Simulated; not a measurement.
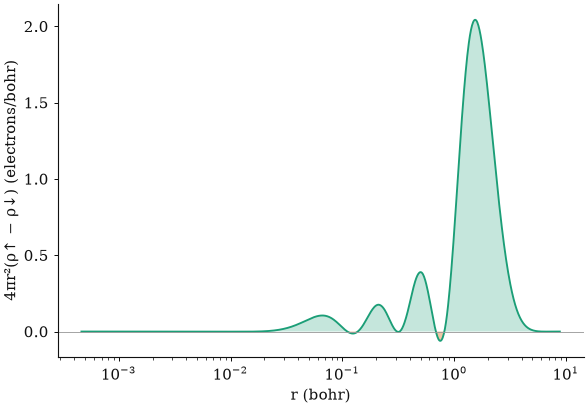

System: Z = 109.1 with 109 electrons, configuration [Rn] 5f14 6d7 7s2 (high spin). Method: scalar-relativistic Kohn-Sham, PBE, spin-polarised, spherical densities, point nucleus; computed with the in-house radial solver.

```
Z 109.1
configuration [Rn] 5f14 6d7 7s2
relativity scalar-relativistic
functional pbe,pbe
spin polarised
nucleus point
c 137.035999084
```

The plot shows the radial spin density.

Q: Read the plot.

Answer: The curve integrates to 3 unpaired electrons, held by 6d (+3). Its largest value, 2.04 electrons/bohr, lies near r = 1.5 bohr. Regions of the opposite sign hold 0.0064 electrons in all, from the polarisation of filled shells.

The run behind this needed 0.51 s on one thread (processor not recorded).
